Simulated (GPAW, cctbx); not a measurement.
# Where the spherical-atom model fails for VH₂

VH₂ (space group Fm3̄m, No. 225), a = 4.226 Å. X-ray intensities were simulated from a density by PBE in GPAW (a 550 eV cutoff and 9 × 9 × 9 k-points), with known thermal motion and noise (60,000 counts for the strongest reflection, and 0.5 % on top), and then refined in cctbx with spherical atoms, as is usual. The goodness of fit tells how far the misfit exceeds the noise, for three ranges of the data; d is the spacing of the reflecting planes. On the right, in the same colours: how far the refined displacement parameters U lie from the true ones.

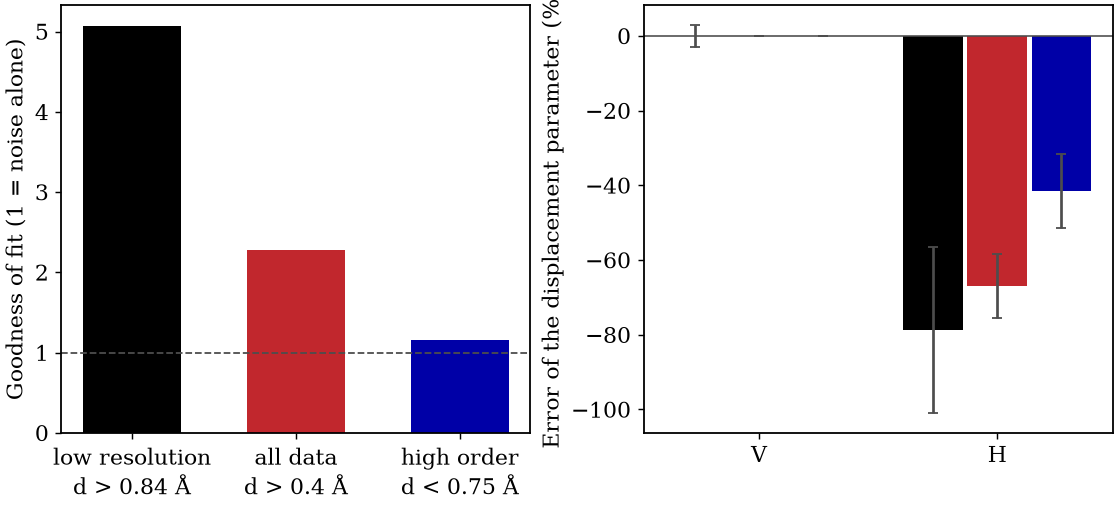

With the low-resolution data alone the goodness of fit is 5.1, with the high-order data 1.2. The shared and shifted outer electrons show at low angles; at high angles the cores do nearly all of the scattering, and they stay spherical. U of H comes out 79 % too small from the low-resolution data (0.0060 instead of 0.0282 Å²) and 41 % too small from the high-order data.

| data | unique reflections | goodness of fit | R1 (%) |
| --- | --- | --- | --- |
| low resolution | 9 | 5.07 | 0.46 |
| all data | 52 | 2.28 | 0.36 |
| high order | 41 | 1.16 | 0.27 |

The structure is taken as given: this run doesn't tell whether it is the form that the compound takes at room conditions.

Measured cost of the runs behind these results (VH2), all on 1 thread of Intel Xeon at 2.80GHz (Skylake/Cascade Lake), shared host:

| program | run | level | atoms | k-mesh | cutoff | runs | wall time |
| --- | --- | --- | --- | --- | --- | --- | --- |
| GPAW | SCF and density | PBE, spin-polarised | 3 | 9×9×9 | 550 eV | 1 | 46 s |
| cctbx | simulated reflections | – | – | – | – | 1 | 0.47 s |
| cctbx | refinement | – | – | – | – | 3 | 0.83 to 1.1 s each |

Each time is that of one step. Some steps read the files of earlier runs, which need not all be listed here.
